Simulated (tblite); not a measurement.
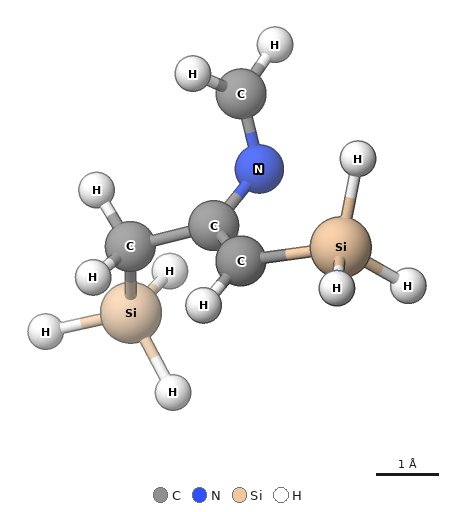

Starting structure of C4H11NSi2. A ball-and-stick model, seen from a free direction.

Method: GFN2-xTB geometry optimisation, gas phase in tblite.

```xyz
18

C    -1.3146    1.5472    1.1259
N    -0.6582    0.4500    1.1242
C    -0.0683    0.1043   -0.0627
C    -0.6315   -0.7805   -0.9111
Si   -2.1766   -1.7458   -0.6776
C     1.2401    0.7726   -0.4057
Si    2.7241    0.1607    0.5603
H    -1.8086    1.8963    2.0558
H    -1.4394    2.1879    0.2365
H    -0.1369   -1.0330   -1.8297
H    -2.5032   -2.4138   -1.9727
H    -2.0273   -2.8013    0.3507
H    -3.3166   -0.8444   -0.3395
H     1.1553    1.8555   -0.2592
H     1.4636    0.6510   -1.4679
H     3.9429    0.8490    0.0832
H     2.6142    0.4570    2.0202
H     2.9322   -1.3062    0.3577
```

Q: Predict the outcome.

A: After 193 geometry steps the energy has fallen by 8.12 kcal/mol. H12 moves most after the best rigid fit: 1.41 Å. By element the largest moves are H 1.41 Å, C 0.53 Å, N 0.41 Å, Si 0.29 Å. Among the contacts that change: C6–Si7 1.873 → 1.911 Å, Si7–H17 1.494 → 1.459 Å, C4–Si5 1.837 → 1.869 Å, Si7–H18 1.495 → 1.464 Å. Among the angles between lasting bonds that change: C1–N2–C3 116.0° → 124.5°, N2–C3–C6 117.3° → 112.1°, C3–C6–Si7 115.2° → 110.1°. Among other motions, groups turn about N2–C3 by about 50°, C4–Si5 by about 45°.

Step by step:

```tsv
step	E − E(0), kcal/mol
0	0.00
1	-2.29
2	-3.38
3	-3.69
4	-3.92
5	-4.09
6	-4.32
7	-4.48
8	-4.62
9	-4.74
10	-4.85
20	-5.59
29	-5.84
39	-6.00
49	-6.30
58	-6.75
68	-6.90
77	-6.98
87	-7.04
97	-7.07
106	-7.08
116	-7.18
126	-7.65
135	-7.88
145	-7.96
154	-8.00
164	-8.05
174	-8.10
183	-8.11
193	-8.12
```

The structure at the end:

```xyz
18

C    -1.4800    1.0821    1.3103
N    -0.3332    0.6685    1.0208
C     0.0696    0.3086   -0.2480
C    -0.5875   -0.5742   -1.0175
Si   -2.1925   -1.4599   -0.6520
C     1.4111    0.8674   -0.5903
Si    2.7462    0.1112    0.5492
H    -1.7052    1.2893    2.3472
H    -2.2693    1.2692    0.5776
H    -0.0976   -0.8471   -1.9450
H    -2.1065   -2.8176   -1.1981
H    -2.4576   -1.5264    0.7879
H    -3.3133   -0.7677   -1.3056
H     1.4016    1.9498   -0.4498
H     1.6405    0.6694   -1.6366
H     4.0457    0.6214    0.0969
H     2.5019    0.5083    1.9319
H     2.7173   -1.3456    0.4095
```

The end point in the same view:

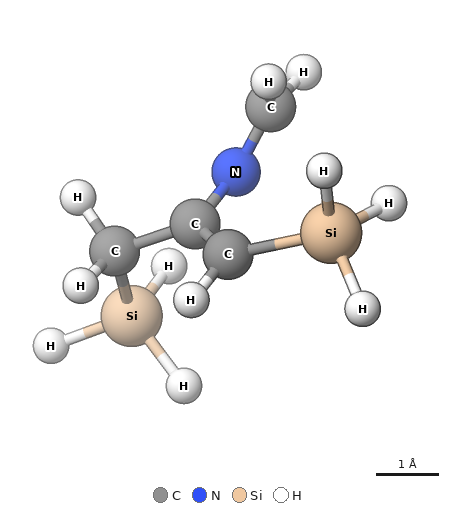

The GFN2-xTB geometry optimisation behind this (18 atoms in its input) needed 1.5 s of wall time on one thread of Intel Xeon Platinum 8488C, with a peak memory of 0.18 GiB. The host was shared with other jobs.
